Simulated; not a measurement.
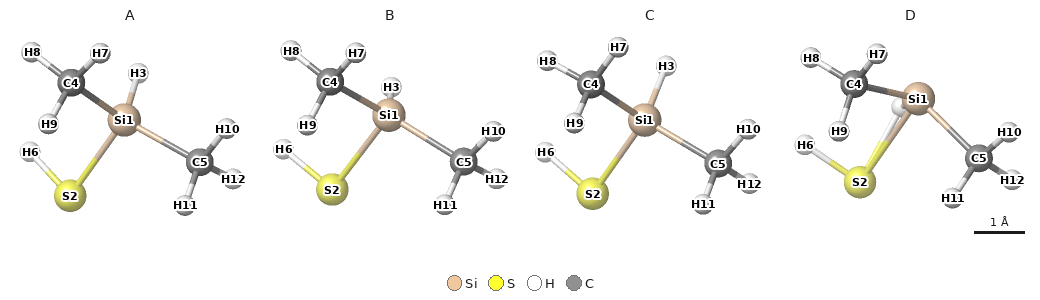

4 geometries from one relaxation of C2H8SSi (started from a transition state, displaced along its imaginary mode), in shuffled order. Style: ball-and-stick. Shown from a free direction.

Theory: RKS PBE0-D4/def2-TZVP. Settings: force threshold 0.005 eV/Å; at most 200 steps.

Put them in the order of the run, from the start to the converged end.

Answer. D, B, A, C. They are steps 0, 3, 5, 13, at +262.2 kJ/mol, +116.5 kJ/mol, +23.1 kJ/mol relative to the last. H3 moves most after the best rigid fit: 1.11 Å. By element the largest moves are H 1.11 Å, Si 0.51 Å, S 0.36 Å, C 0.13 Å. Among the contacts that change: S2–H3 1.740 → 2.989 Å, Si1–S2 2.499 → 2.150 Å, Si1–H3 1.546 → 1.490 Å, Si1–C4 1.876 → 1.866 Å. Bond angles that change, for instance: S2–Si1–H3 43.5° → 109.1°, H3–Si1–C4 123.3° → 108.9°, S2–Si1–C4 100.3° → 111.2°. Among other motions, groups turn about Si1–S2 by about 20°. After 13 geometry steps the energy has fallen by 262.2 kJ/mol. The largest force component goes from 0.98 to 0.00031 eV/Å. The run took 17 s on 4 threads of AMD EPYC 9R45 96-Core, with other jobs on the host.
